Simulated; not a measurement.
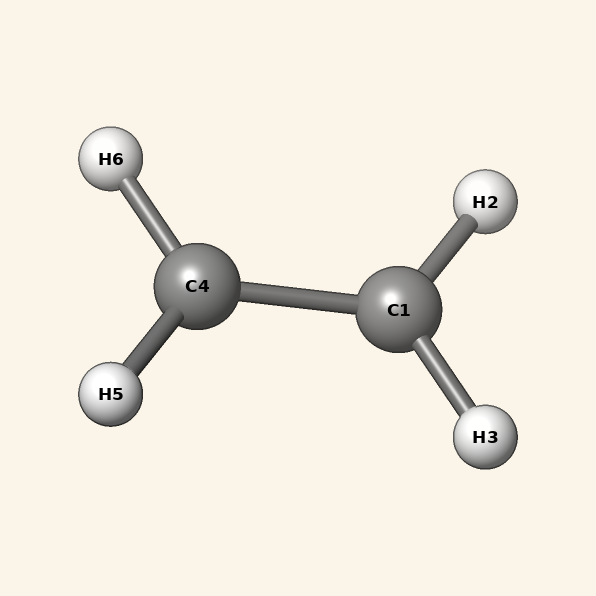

Atoms carry their numbers in the input. The geometry was computed by an optimisation with PBE0-D4/def2-TZVP.

Give the bond lengths.

| bond | length (Å) |
| --- | --- |
| C1–H2 | 1.085 |
| C1–H3 | 1.085 |
| C1–C4 | 1.323 |
| C4–H5 | 1.085 |
| C4–H6 | 1.085 |

Run time: the PBE0-D4/def2-TZVP relaxation behind this (6 atoms in its input) took 2.7 s of wall time on 2 threads of Arm Neoverse V1. The host was shared, so the time is rough. The program was a development build.
